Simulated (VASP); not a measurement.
# Be$_{3}$Te$_{2}$Se: geometry relaxation (part 1 of 4)

- system: Be$_{3}$Te$_{2}$Se (Cmc2₁, 12 atoms in the cell)
- method: Kohn-Sham DFT of a periodic cell, PBE, VASP PAW PBE potentials, recommended, no spin polarisation (VASP 6.6.1)

The structure was built on a prototype by a generator; it need not be a known phase.

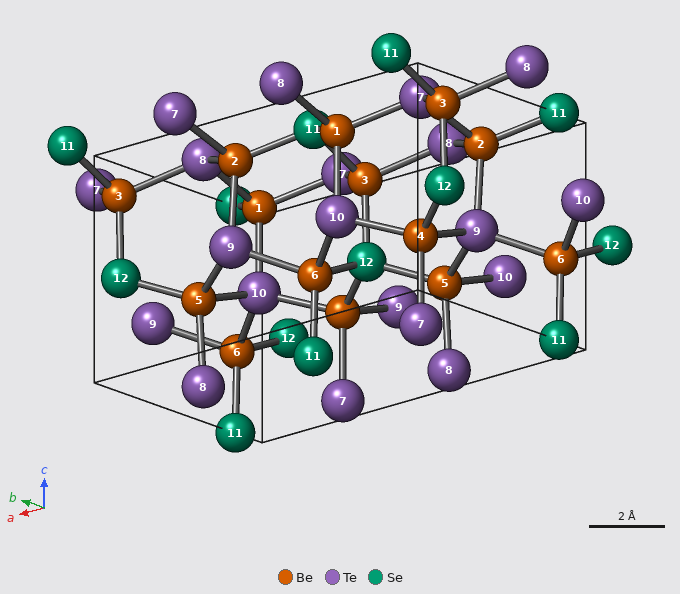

The starting structure (ball-and-stick view of the cell 2 times as large as that of the calculation, set on its symmetry axes, seen at an oblique angle; bonded neighbours outside the cell are drawn too; atoms are numbered from 1 in the order of the input). Near neighbours in the crystal (not all of them lie inside the picture): Be has 1 Se at 2.25 Å and 3 Te at 2.43 to 2.45 Å; Be has 2 Se at 2.25 to 2.30 Å and 2 Te at 2.45 Å; Te has 4 Be at 2.43 to 2.45 Å; Se has 4 Be at 2.25 to 2.30 Å.

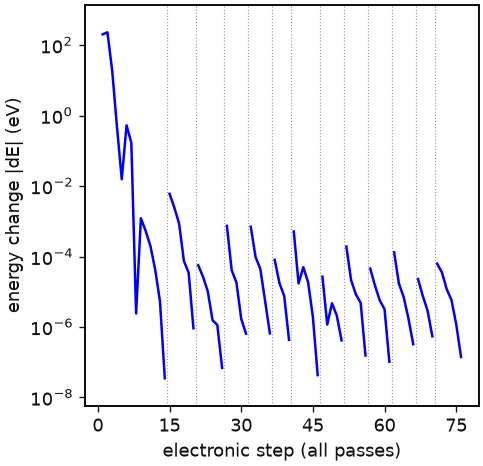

Convergence of the self-consistent field: energy change |dE| against the electronic step. Each stretch between dotted lines is the SCF of one geometry step of a relaxation. The 13 ionic steps take 4 to 14 electronic steps each. The density is held fixed in the first few steps, and dE rises again when its update begins.

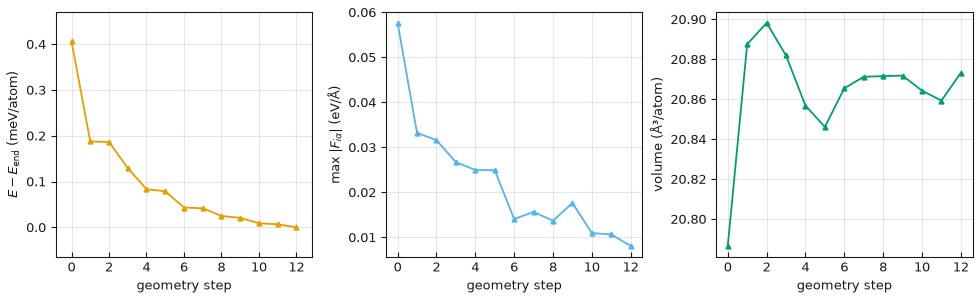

Progress of the relaxation, step by step (steps are counted from 0).

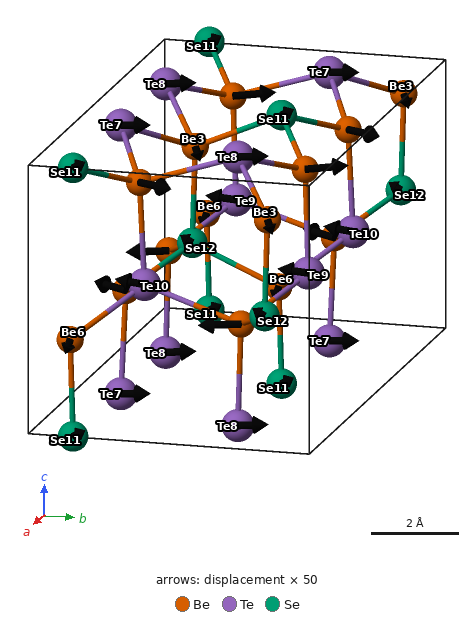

The starting structure with the displacements (without the part carried along by the change of the cell) as black arrows, magnified 50 times (ball-and-stick view of the cell 2 times as large as that of the calculation, set on its symmetry axes, seen slightly off an axis). The energy falls by 0.4 meV per atom in 12 geometry steps. The largest force component goes from 0.058 to 0.0081 eV/Å. The largest moves relative to the cell, 0.021 Å, are those of Be1, Be2, Be4 and Be5. Largest moves by element: Be 0.021 Å, Te 0.015 Å, Se 0.007 Å. The drawn cell changes as follows: a 11.610 → 11.649 Å (+0.3 %), b 6.714 → 6.718 Å (+0.1 %), c 6.400 → 6.401 Å (0.0 %); the volume changes by +0.4 %. Distances before and after: Be1–Te7 2.433 → 2.449 Å, Be3–Se12 2.302 → 2.293 Å, Be3–Se11 2.253 → 2.262 Å. The space group stays Cmc2_1 (No. 36). (Atoms are counted from 1 in the order of the input.)

The input that produced these results follows, with the program's output.

### INCAR
```
SYSTEM = Be3Te2Se
  ALGO = Normal
  EDIFF = 1E-6
  EDIFFG = -0.01
  ENCUT = 520
  GGA = PE
  IBRION = 2
  ISIF = 3
  ISMEAR = 0
  KPAR = 8
  LASPH = .TRUE.
  LCHARG = .FALSE.
  LREAL = .FALSE.
  LWAVE = .FALSE.
  NELM = 120
  NSW = 90
  PREC = Accurate
  SIGMA = 0.03
```

### KPOINTS
```
k-points
0
G
  4 4 4
  0 0 0
```

### POSCAR
```
Be3Te2Se
1.0
    5.8050000000     -3.3570000000      0.0000000000
    5.8050000000      3.3570000000      0.0000000000
    0.0000000000      0.0000000000      6.4000000000
Be Te Se
6 4 2
Direct
    0.1621173400      0.5231539800      0.1135937500
    0.4768460200      0.8378826600      0.1135937500
    0.8513553800      0.1486446200      0.1382812500
    0.8378826600      0.4768460200      0.6135937500
    0.5231539800      0.1621173400      0.6135937500
    0.1486446200      0.8513553800      0.6382812500
    0.8304514700      0.4977139100      0.9959375000
    0.5022860900      0.1695485300      0.9959375000
    0.4977139100      0.8304514700      0.4959375000
    0.1695485300      0.5022860900      0.4959375000
    0.1590706000      0.8409294000      0.9978125000
    0.8409294000      0.1590706000      0.4978125000
```

Command:
```bash
cat potpaw_PBE.64/Be/POTCAR potpaw_PBE.64/Te/POTCAR potpaw_PBE.64/Se/POTCAR > POTCAR
mpirun -np 8 vasp_std > vasp.out
```

### OSZICAR
```
N       E                     dE             d eps       ncg     rms          rms(c)
DAV:   1     0.202915389259E+03    0.20292E+03   -0.18015E+04  1302   0.127E+03
DAV:   2    -0.294130716213E+02   -0.23233E+03   -0.22114E+03  1672   0.190E+02
DAV:   3    -0.481352446957E+02   -0.18722E+02   -0.18584E+02  1629   0.648E+01
DAV:   4    -0.486082912710E+02   -0.47305E+00   -0.47141E+00  1613   0.115E+01
DAV:   5    -0.486239180536E+02   -0.15627E-01   -0.15620E-01  1721   0.210E+00    0.940E+00
DAV:   6    -0.480910654670E+02    0.53285E+00   -0.49666E-01  1614   0.278E+00    0.585E+00
DAV:   7    -0.479212797566E+02    0.16979E+00   -0.69622E-01  1561   0.329E+00    0.742E-01
DAV:   8    -0.479212773445E+02    0.24121E-05   -0.39451E-02  1569   0.991E-01    0.408E-01
DAV:   9    -0.479225009626E+02   -0.12236E-02   -0.10464E-02  1615   0.407E-01    0.115E-01
DAV:  10    -0.479230335938E+02   -0.53263E-03   -0.97397E-04  1568   0.147E-01    0.649E-02
DAV:  11    -0.479232314475E+02   -0.19785E-03   -0.25977E-04  1576   0.750E-02    0.260E-02
DAV:  12    -0.479232737329E+02   -0.42285E-04   -0.89930E-05  1726   0.395E-02    0.157E-02
DAV:  13    -0.479232789614E+02   -0.52285E-05   -0.14251E-05  1582   0.176E-02    0.101E-02
DAV:  14    -0.479232789964E+02   -0.35034E-07   -0.34233E-06  1405   0.789E-03
   1 F= -.47923279E+02 E0= -.47923279E+02  d E =-.479233E+02
       N       E                     dE             d eps       ncg     rms          rms(c)
DAV:   1    -0.479293210037E+02   -0.60420E-02   -0.13283E-01  1491   0.148E+00    0.380E-01
DAV:   2    -0.479268679110E+02    0.24531E-02   -0.77302E-03  1575   0.436E-01    0.150E-01
DAV:   3    -0.479260066335E+02    0.86128E-03   -0.24861E-03  1584   0.180E-01    0.633E-02
DAV:   4    -0.479259313933E+02    0.75240E-04   -0.12314E-04  1623   0.519E-02    0.385E-02
DAV:   5    -0.479258971355E+02    0.34258E-04   -0.60251E-05  1575   0.323E-02    0.137E-02
DAV:   6    -0.479258980544E+02   -0.91891E-06   -0.87667E-06  1554   0.129E-02
   2 F= -.47925898E+02 E0= -.47925898E+02  d E =-.261906E-02
       N       E                     dE             d eps       ncg     rms          rms(c)
DAV:   1    -0.479259536789E+02   -0.56543E-04   -0.14626E-03  1533   0.156E-01    0.401E-02
DAV:   2    -0.479259270136E+02    0.26665E-04   -0.84970E-05  1568   0.458E-02    0.147E-02
DAV:   3    -0.479259167544E+02    0.10259E-04   -0.26663E-05  1584   0.186E-02    0.661E-03
DAV:   4    -0.479259152018E+02    0.15526E-05   -0.11663E-06  1036   0.540E-03    0.391E-03
DAV:   5    -0.479259140663E+02    0.11355E-05   -0.85968E-07   952   0.448E-03    0.138E-03
DAV:   6    -0.479259141350E+02   -0.68757E-07   -0.17862E-07   938   0.249E-03
   3 F= -.47925914E+02 E0= -.47925914E+02  d E =-.263514E-02
       N       E                     dE             d eps       ncg     rms          rms(c)
DAV:   1    -0.479266549571E+02   -0.74089E-03   -0.12348E-02  1330   0.495E-01    0.684E-02
DAV:   2    -0.479266139605E+02    0.40997E-04   -0.46344E-04  1596   0.981E-02    0.297E-02
DAV:   3    -0.479265957327E+02    0.18228E-04   -0.51135E-05  1583   0.291E-02    0.133E-02
DAV:   4    -0.479265940260E+02    0.17068E-05   -0.63624E-06  1596   0.106E-02    0.671E-03
DAV:   5    -0.479265946710E+02   -0.64502E-06   -0.12460E-06  1043   0.513E-03
   4 F= -.47926595E+02 E0= -.47926595E+02  d E =-.680536E-03
       N       E                     dE             d eps       ncg     rms          rms(c)
DAV:   1    -0.479272954142E+02   -0.70139E-03   -0.29204E-02  1316   0.762E-01    0.105E-01
DAV:   2    -0.479271987563E+02    0.96658E-04   -0.10943E-03  1596   0.150E-01    0.448E-02
DAV:   3    -0.479271543880E+02    0.44368E-04   -0.12097E-04  1590   0.447E-02    0.204E-02
DAV:   4    -0.479271489626E+02    0.54253E-05   -0.14980E-05  1660   0.162E-02    0.106E-02
DAV:   5    -0.479271496221E+02   -0.65952E-06   -0.34646E-06  1407   0.801E-03
   5 F= -.47927150E+02 E0= -.47927150E+02  d E =-.123549E-02
       N       E                     dE             d eps       ncg     rms          rms(c)
DAV:   1    -0.479272296641E+02   -0.80701E-04   -0.53215E-03  1316   0.325E-01    0.453E-02
DAV:   2    -0.479272120387E+02    0.17625E-04   -0.19970E-04  1596   0.644E-02    0.189E-02
DAV:   3    -0.479272045081E+02    0.75306E-05   -0.22253E-05  1590   0.192E-02    0.867E-03
DAV:   4    -0.479272040762E+02    0.43196E-06   -0.23508E-06  1124   0.698E-03
   6 F= -.47927204E+02 E0= -.47927204E+02  d E =-.128994E-02
       N       E                     dE             d eps       ncg     rms          rms(c)
DAV:   1    -0.479277187800E+02   -0.51427E-03   -0.29333E-02  1344   0.741E-01    0.116E-01
DAV:   2    -0.479277015436E+02    0.17236E-04   -0.15198E-03  1596   0.171E-01    0.482E-02
DAV:   3    -0.479276515151E+02    0.50029E-04   -0.82923E-05  1635   0.409E-02    0.293E-02
DAV:   4    -0.479276329615E+02    0.18554E-04   -0.32223E-05  1596   0.235E-02    0.120E-02
DAV:   5    -0.479276310464E+02    0.19150E-05   -0.50045E-06  1516   0.965E-03    0.391E-03
DAV:   6    -0.479276310894E+02   -0.42975E-07   -0.24165E-07   973   0.249E-03
   7 F= -.47927631E+02 E0= -.47927631E+02  d E =-.427013E-03
       N       E                     dE             d eps       ncg     rms          rms(c)
DAV:   1    -0.479276578323E+02   -0.26786E-04   -0.25939E-03  1358   0.220E-01    0.351E-02
DAV:   2    -0.479276566619E+02    0.11703E-05   -0.13407E-04  1604   0.506E-02    0.135E-02
DAV:   3    -0.479276519411E+02    0.47208E-05   -0.72192E-06  1561   0.121E-02    0.821E-03
DAV:   4    -0.479276498302E+02    0.21109E-05   -0.24412E-06  1064   0.695E-03    0.310E-03
DAV:   5    -0.479276494134E+02    0.41677E-06   -0.83968E-07   896   0.420E-03
   8 F= -.47927649E+02 E0= -.47927649E+02  d E =-.445337E-03
       N       E                     dE             d eps       ncg     rms          rms(c)
DAV:   1    -0.479278419611E+02   -0.19213E-03   -0.11872E-02  1302   0.479E-01    0.607E-02
DAV:   2    -0.479278631619E+02   -0.21201E-04   -0.54746E-04  1604   0.101E-01    0.238E-02
DAV:   3    -0.479278547706E+02    0.83913E-05   -0.12916E-05  1585   0.185E-02    0.173E-02
DAV:   4    -0.479278499407E+02    0.48300E-05   -0.12468E-05  1582   0.155E-02    0.427E-03
DAV:   5    -0.479278500955E+02   -0.15488E-06   -0.15444E-06  1020   0.558E-03
   9 F= -.47927850E+02 E0= -.47927850E+02  d E =-.200682E-03
       N       E                     dE             d eps       ncg     rms          rms(c)
DAV:   1    -0.479278954484E+02   -0.45508E-04   -0.81117E-03  1302   0.396E-01    0.511E-02
DAV:   2    -0.479279102743E+02   -0.14826E-04   -0.37451E-04  1604   0.831E-02    0.194E-02
DAV:   3    -0.479279045973E+02    0.56770E-05   -0.88266E-06  1569   0.153E-02    0.140E-02
DAV:   4    -0.479279014050E+02    0.31923E-05   -0.83543E-06  1589   0.127E-02    0.341E-03
DAV:   5    -0.479279015079E+02   -0.10281E-06   -0.10215E-06   959   0.457E-03
  10 F= -.47927902E+02 E0= -.47927902E+02  d E =-.252094E-03
       N       E                     dE             d eps       ncg     rms          rms(c)
DAV:   1    -0.479280335391E+02   -0.13213E-03   -0.11212E-02  1302   0.468E-01    0.537E-02
DAV:   2    -0.479280506113E+02   -0.17072E-04   -0.51138E-04  1596   0.932E-02    0.215E-02
DAV:   3    -0.479280435668E+02    0.70446E-05   -0.15566E-05  1625   0.185E-02    0.135E-02
DAV:   4    -0.479280418329E+02    0.17339E-05   -0.63454E-06  1589   0.104E-02    0.508E-03
DAV:   5    -0.479280421565E+02   -0.32360E-06   -0.78509E-07  1001   0.418E-03
  11 F= -.47928042E+02 E0= -.47928042E+02  d E =-.140649E-03
       N       E                     dE             d eps       ncg     rms          rms(c)
DAV:   1    -0.479280648939E+02   -0.23061E-04   -0.48645E-03  1302   0.308E-01    0.360E-02
DAV:   2    -0.479280724758E+02   -0.75819E-05   -0.22142E-04  1596   0.613E-02    0.138E-02
DAV:   3    -0.479280695775E+02    0.28983E-05   -0.68037E-06  1578   0.122E-02    0.868E-03
DAV:   4    -0.479280690347E+02    0.54272E-06   -0.23979E-06  1121   0.687E-03
  12 F= -.47928069E+02 E0= -.47928069E+02  d E =-.167527E-03
       N       E                     dE             d eps       ncg     rms          rms(c)
DAV:   1    -0.479281324549E+02   -0.62877E-04   -0.15769E-02  1302   0.547E-01    0.731E-02
DAV:   2    -0.479281681417E+02   -0.35687E-04   -0.94004E-04  1596   0.129E-01    0.315E-02
DAV:   3    -0.479281562280E+02    0.11914E-04   -0.27559E-05  1648   0.249E-02    0.198E-02
DAV:   4    -0.479281503940E+02    0.58339E-05   -0.86207E-06  1575   0.113E-02    0.823E-03
DAV:   5    -0.479281492084E+02    0.11856E-05   -0.12187E-06   980   0.486E-03    0.204E-03
DAV:   6    -0.479281490676E+02    0.14082E-06   -0.21262E-07   903   0.246E-03
  13 F= -.47928149E+02 E0= -.47928149E+02  d E =-.800328E-04
```

### Parts of OUTCAR
```
SYSTEM = Be3Te2Se
   EDIFF = 1E-6
   EDIFFG = -0.01
   ENCUT = 520
   GGA = PE
   IBRION = 2
   ISIF = 3
   ISMEAR = 0
   LASPH = .TRUE.
   LREAL = .FALSE.
   NELM = 120
   NSW = 90
   PREC = Accurate

 ion  position               nearest neighbor table
   1  0.162  0.523  0.114-  11 2.25   7 2.43   8 2.45  10 2.45
   2  0.477  0.838  0.114-  11 2.25   8 2.43   7 2.45   9 2.45
   3  0.851  0.149  0.138-  11 2.25  12 2.30   7 2.45   8 2.45
   4  0.838  0.477  0.614-  12 2.25  10 2.43   9 2.45   7 2.45
   5  0.523  0.162  0.614-  12 2.25   9 2.43  10 2.45   8 2.45
   6  0.149  0.851  0.638-  12 2.25  11 2.30   9 2.45  10 2.45
   7  0.830  0.498  0.996-   1 2.43   2 2.45   3 2.45   4 2.45
   8  0.502  0.170  0.996-   2 2.43   1 2.45   3 2.45   5 2.45
   9  0.498  0.830  0.496-   5 2.43   4 2.45   6 2.45   2 2.45
  10  0.170  0.502  0.496-   4 2.43   5 2.45   6 2.45   1 2.45
  11  0.159  0.841  0.998-   1 2.25   2 2.25   3 2.25   6 2.30
  12  0.841  0.159  0.498-   4 2.25   5 2.25   6 2.25   3 2.30

  LATTYP: Found a base centered orthorhombic cell.
 ALAT       =     6.7140000000
 B/A-ratio  =     1.7292225201
 C/A-ratio  =     0.9532320524

  Lattice vectors:

 A1 = (  -5.8050000000,  -3.3570000000,   0.0000000000)
 A2 = (   5.8050000000,  -3.3570000000,   0.0000000000)
 A3 = (   0.0000000000,   0.0000000000,   6.4000000000)

Analysis of symmetry for initial positions (statically):
=====================================================================
 Subroutine PRICEL returns:
 Original cell was already a primitive cell.

 Routine SETGRP: Setting up the symmetry group for a
 base centered orthorhombic supercell.

 Subroutine GETGRP returns: Found  4 space group operations
 (whereof  2 operations were pure point group operations)
 out of a pool of  8 trial point group operations.

The static configuration has the point symmetry C_1h.
 The point group associated with its full space group is C_2v.

Analysis of symmetry for dynamics (positions and initial velocities):
=====================================================================
 Subroutine PRICEL returns:
 Original cell was already a primitive cell.

 Routine SETGRP: Setting up the symmetry group for a
 base centered orthorhombic supercell.

 Subroutine GETGRP returns: Found  4 space group operations
 (whereof  2 operations were pure point group operations)
 out of a pool of  8 trial point group operations.

The dynamic configuration has the point symmetry C_1h.
 The point group associated with its full space group is C_2v.

 Subroutine INISYM returns: Found  4 space group operations
 (whereof  2 operations are pure point group operations),
 and found     1 'primitive' translations

----------------------------------------------------------------------------------------

                                     Primitive cell

  volume of cell :     249.4385

  direct lattice vectors                    reciprocal lattice vectors
     5.805000000 -3.357000000  0.000000000     0.086132644 -0.148942508  0.000000000
     5.805000000  3.357000000  0.000000000     0.086132644  0.148942508  0.000000000
     0.000000000  0.000000000  6.400000000     0.000000000  0.000000000  0.156250000

  length of vectors
     6.705779149  6.705779149  6.400000000     0.172054361  0.172054361  0.156250000

  position of ions in fractional coordinates (direct lattice)
     0.162117340  0.523153980  0.113593750
     0.476846020  0.837882660  0.113593750
     0.851355380  0.148644620  0.138281250
     0.837882660  0.476846020  0.613593750
     0.523153980  0.162117340  0.613593750
     0.148644620  0.851355380  0.638281250
     0.830451470  0.497713910  0.995937500
     0.502286090  0.169548530  0.995937500
     0.497713910  0.830451470  0.495937500
     0.169548530  0.502286090  0.495937500
     0.159070600  0.840929400  0.997812500
     0.840929400  0.159070600  0.497812500

  ion indices of the primitive-cell ions
   primitive index   ion index
                 1           1
                 2           2
                 3           3
                 4           4
                 5           5
                 6           6
                 7           7
                 8           8
                 9           9
                10          10
                11          11
                12          12

----------------------------------------------------------------------------------------

 KPOINTS: k-points

Automatic generation of k-mesh.
 Grid dimensions read from file:
 generate k-points for:    4    4    4

 Generating k-lattice:

  Cartesian coordinates                     Fractional coordinates (reciprocal lattice)
     0.021533161 -0.037235627  0.000000000     0.250000000  0.000000000  0.000000000
     0.021533161  0.037235627  0.000000000     0.000000000  0.250000000  0.000000000
     0.000000000  0.000000000  0.039062500     0.000000000  0.000000000  0.250000000

  Length of vectors
     0.043013590  0.043013590  0.039062500

  Shift w.r.t. Gamma in fractional coordinates (k-lattice)
     0.000000000  0.000000000  0.000000000

 Subroutine IBZKPT returns following result:
 ===========================================

 Found     21 irreducible k-points:

 Following reciprocal coordinates:
            Coordinates               Weight
  0.000000  0.000000  0.000000      1.000000
  0.250000  0.000000  0.000000      4.000000
  0.500000  0.000000  0.000000      2.000000
  0.250000  0.250000  0.000000      2.000000
  0.500000  0.250000  0.000000      4.000000
 -0.250000  0.250000  0.000000      2.000000
  0.500000  0.500000  0.000000      1.000000
  0.000000  0.000000  0.250000      2.000000
  0.250000  0.000000  0.250000      8.000000
  0.500000  0.000000  0.250000      4.000000
  0.250000  0.250000  0.250000      4.000000
  0.500000  0.250000  0.250000      8.000000
 -0.250000  0.250000  0.250000      4.000000
  0.500000  0.500000  0.250000      2.000000
  0.000000  0.000000  0.500000      1.000000
  0.250000  0.000000  0.500000      4.000000
  0.500000  0.000000  0.500000      2.000000
  0.250000  0.250000  0.500000      2.000000
  0.500000  0.250000  0.500000      4.000000
 -0.250000  0.250000  0.500000      2.000000
  0.500000  0.500000  0.500000      1.000000
```

The PBE cell relaxation behind this (12 atoms in its input) took 2.9 min (wall time) on 8 MPI ranks of Intel Xeon Platinum 8559C (Emerald Rapids). The host was shared with other jobs.
